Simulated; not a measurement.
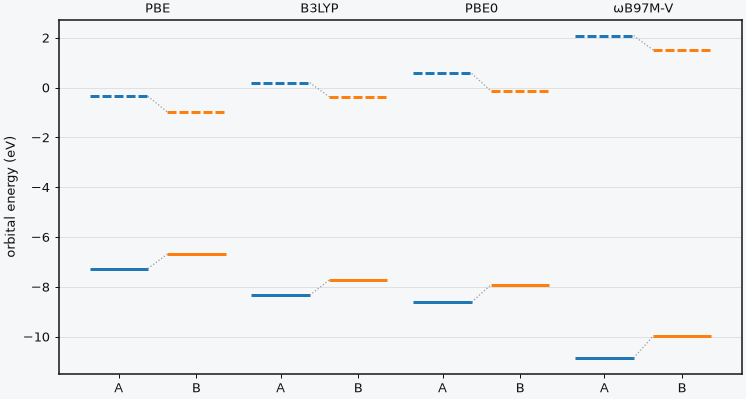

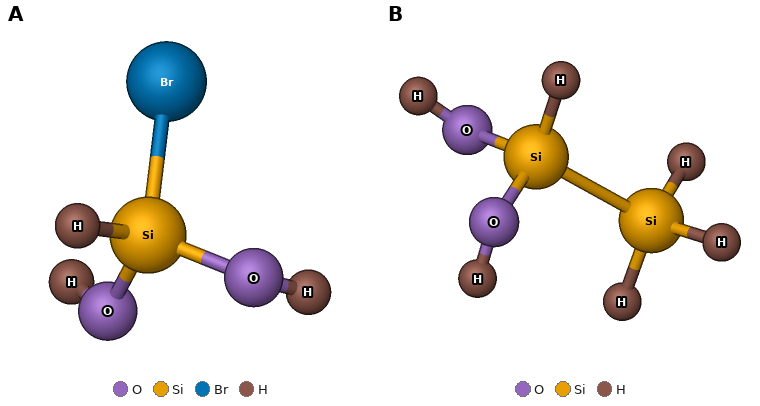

One change: A, SiH₃O₂Br (SMILES O[SiH](O)Br), becomes B, Si₂H₆O₂ (SMILES O[SiH](O)[SiH3]). Br on Si is replaced by SiH₃. HOMO (solid) and LUMO (dashed) computed in def2-TZVPP at PBE0-D4/def2-TZVP geometries, both minima by their frequencies, gas phase. Empty levels above zero depend strongly on the basis.

What does the change do to HOMO and LUMO?

Answer. PBE: the HOMO rises by 0.58 eV, the LUMO falls by 0.63 eV, and the separation goes from 6.92 to 5.71 eV. B3LYP: the HOMO rises by 0.61 eV, the LUMO falls by 0.57 eV, and the separation goes from 8.53 to 7.36 eV. PBE0: the HOMO rises by 0.70 eV, the LUMO falls by 0.71 eV, and the separation goes from 9.18 to 7.77 eV. ωB97M-V: the HOMO rises by 0.86 eV, the LUMO falls by 0.57 eV, and the separation goes from 12.94 to 11.50 eV.

Do the functionals agree on the effect?

Answer. They agree on the direction for both levels; the HOMO shift lies between 0.58 and 0.86 eV and the LUMO shift between −0.71 and −0.57 eV, while the separations themselves differ by up to 6.0 eV between functionals.
